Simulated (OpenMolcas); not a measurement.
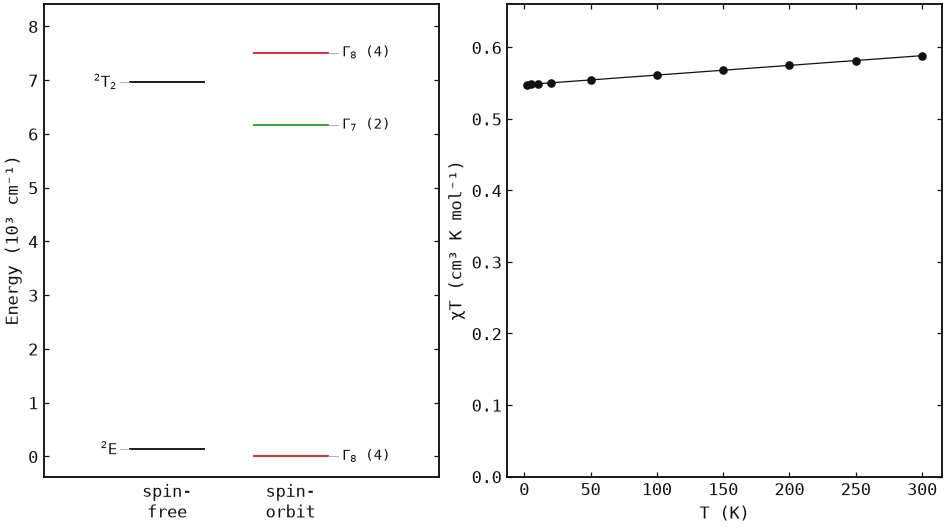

Levels of a 3d ion of charge +2 as a dopant in KZnF₃, a cluster with its 6 nearest F⁻ at 2.040 Å (octahedron) embedded in model potentials and point charges; the geometry was set, not optimised. Labels give the representation in O, Td, D4 or D3 as the site allows (double group for half-integer spin) where it could be assigned and, in brackets, the degeneracy; spin-free states, where drawn, share the zero of the spin-orbit levels. Computed with OpenMolcas: state-averaged SS-CASPT2, IPEA shift 0.25, imaginary shift 0.1 hartree, the open shell active, basis ANO-RCC-VTZP on the metal and ANO-RCC-VDZP on the ligands, DKH2 scalar Hamiltonian, spin-orbit coupling by RASSI with atomic mean-field integrals. Powder susceptibility by Van Vleck's formula.

Question: Which ion is the dopant?

Answer: Cu²⁺ (3d⁹). The ground level is Γ₈, 4-fold degenerate, 100 % from states of spin multiplicity 2. The next level lies at 6,160 cm⁻¹ (Γ₇). The lowest spin-free state is ²E, from the free-ion D term; of the same spin there follows at 6,830 cm⁻¹ (²T₂) above it. A ligand-field fit to the spin-free states gives |10Dq| = 6,830 cm⁻¹. χT is 0.548 cm³ K mol⁻¹ at 2 K and 0.588 at 300 K, an effective moment of 2.17 μB.

Caveat: orbital doublet at a regular site, Jahn-Teller distortion not allowed for; single d shell for a late 3d ion, CASPT2 field may be too large; the geometry is set by hand, with no relaxation and no charge compensation.

Cost: the OpenMolcas run behind this (15 atoms in its input) took 17 s on one thread of Arm Neoverse V2. Launch command: `OMP_NUM_THREADS=1 MOLCAS_MEM=2457 MOLCAS_PROJECT=a pymolcas a.inp > a.log`. The host was shared with other jobs, which can slow a run.
